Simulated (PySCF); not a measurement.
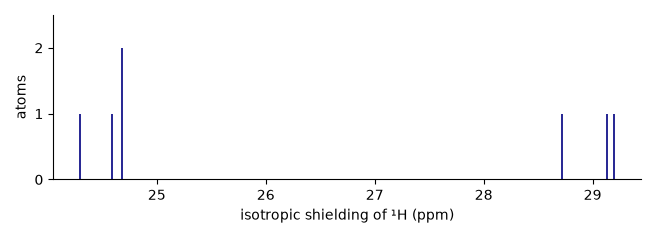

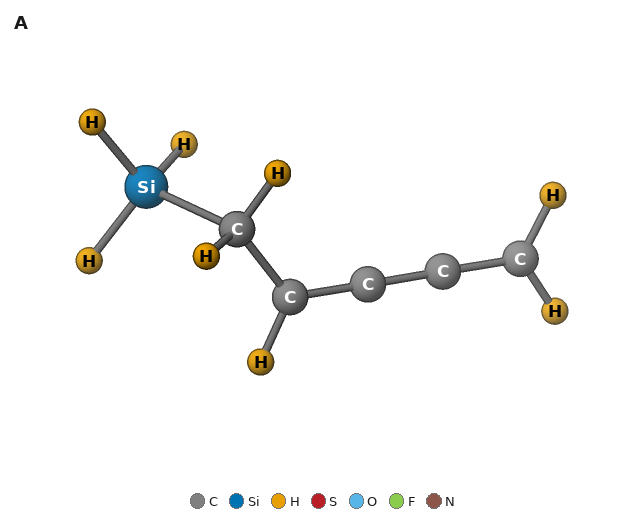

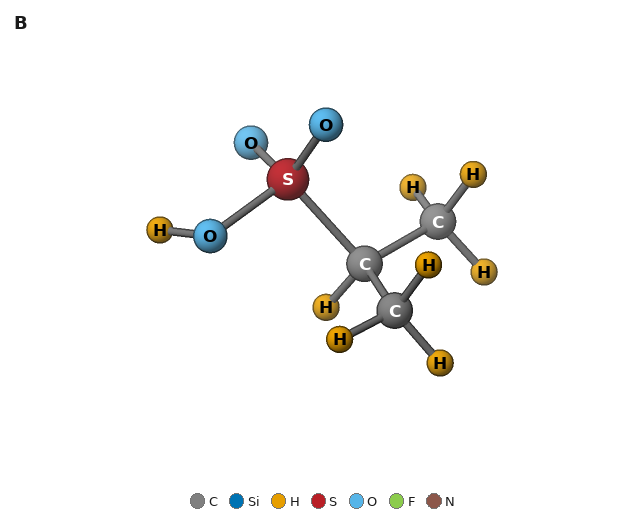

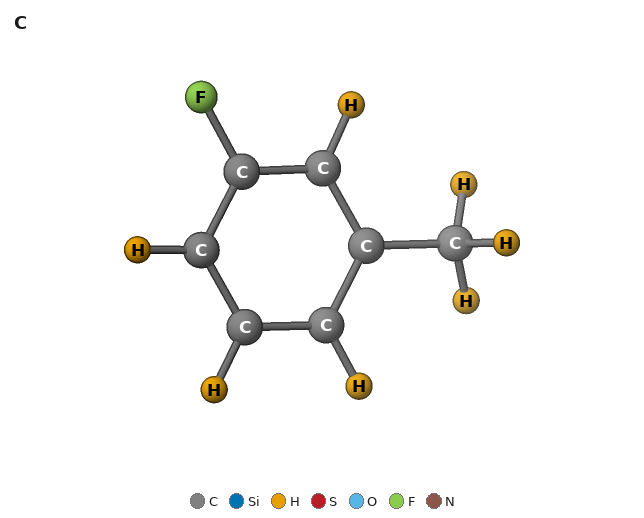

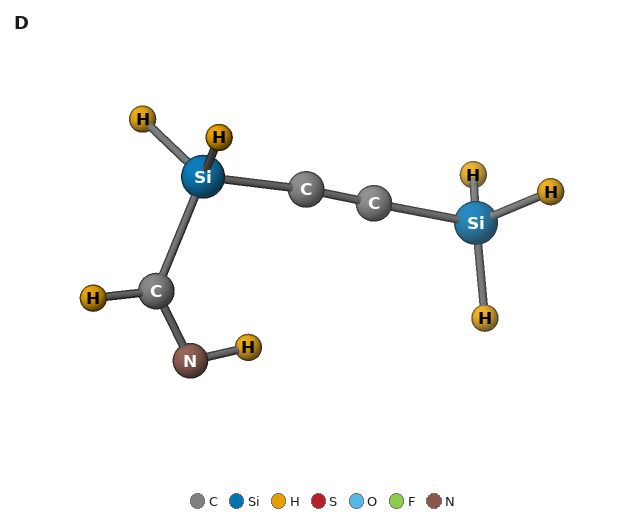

The sticks are computed shieldings of one of the molecules, for one fixed geometry (PBE0-D3(BJ)/def2-SVP) with near-equal lines merged to their mean. Low shielding means a high chemical shift. Method: GIAO BLYP/pcSseg-1 NMR shielding, non-relativistic, gas phase (PySCF 2.14.0).

Question: Which molecule gives this pattern?

Answer: C, `Cc1cccc(F)c1`. Its 7 H atoms give lines at 24.29, 24.58, 24.68 (2 atoms), 28.72, 29.13, 29.20 ppm.

Cost: 4 timed runs behind this (BLYP/pcSseg-1 NMR shielding; inputs of 13 to 15 atoms) took 19 to 31 s of wall time each, on one thread (processor not recorded).
